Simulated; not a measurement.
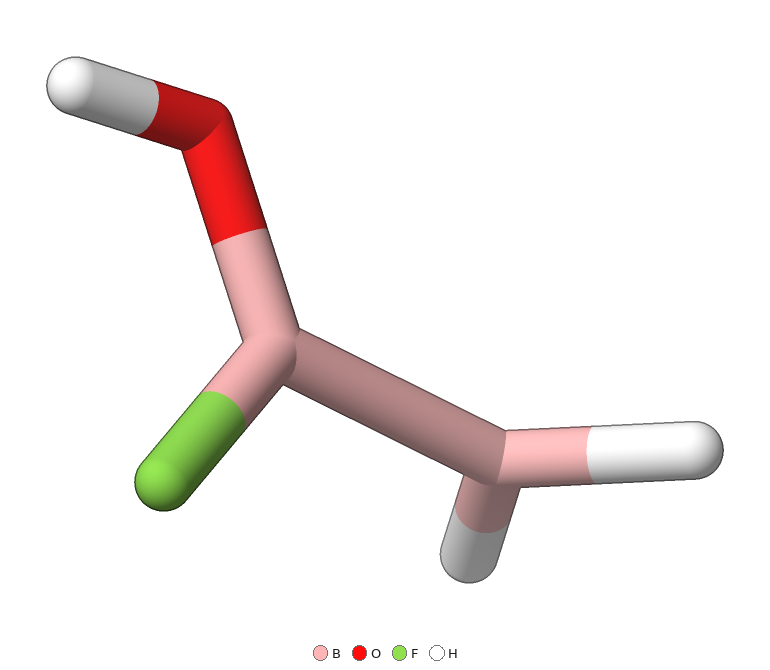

Every bond is drawn as one stick, whatever its order.

The computed structure is the end point of a PBE0-D4/def2-TZVP optimisation. No frequency run is at hand to confirm it as a minimum.

Give the formula.

Answer. B2FH3O, 7 atoms: 2 boron, 1 fluorine, 3 hydrogen and 1 oxygen.

Which point group does it belong to?

Answer. Cs.

How many atoms are distinct by symmetry?

Answer. 6: 1 B, 1 B, 1 O, 1 F, 2 H, 1 H.

Count the bonded pairs by element.

Answer. 2 B–H, 1 B–B, 1 B–O, 1 O–H, 1 B–F. Sticks follow a distance rule.

Cost: the PBE0-D4/def2-TZVP run behind this (7 atoms in its input) took 14 s of wall time on 2 threads of Arm Neoverse V2. The host was shared with other jobs. The program was a development build.
